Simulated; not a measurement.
# Layer-resolved density of states of VSi₂P₄ monolayer

The density of states of VSi₂P₄ monolayer, projected onto the atoms of each layer (PBEsol-D3(BJ), 36 × 36 k-points in the plane). Symbols along the top name the layers, the dashed line is the Fermi level. The brightest or darkest 1 % of values share one colour.

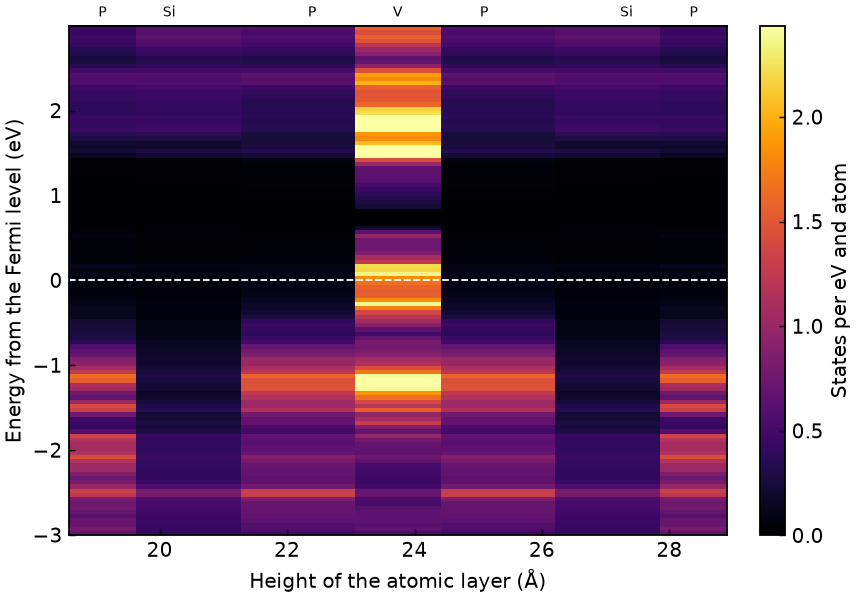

Within 1 eV of the Fermi level the V layer at 23.7 Å has the most states, 1.02 per eV and atom, and the Si layers at 20.2 and 27.3 Å the fewest, 0.06. Whether such a sheet can be made isn't tested here.

Values given without a source come from calculations.

Run time: 3.5 min on 4 threads of Arm Neoverse V2, shared host (SCF, bands and DOS, PBEsol-D3(BJ), spin-polarised, VSi2P4, 7 atoms, k-mesh 36×36×1, cutoff 420 eV).
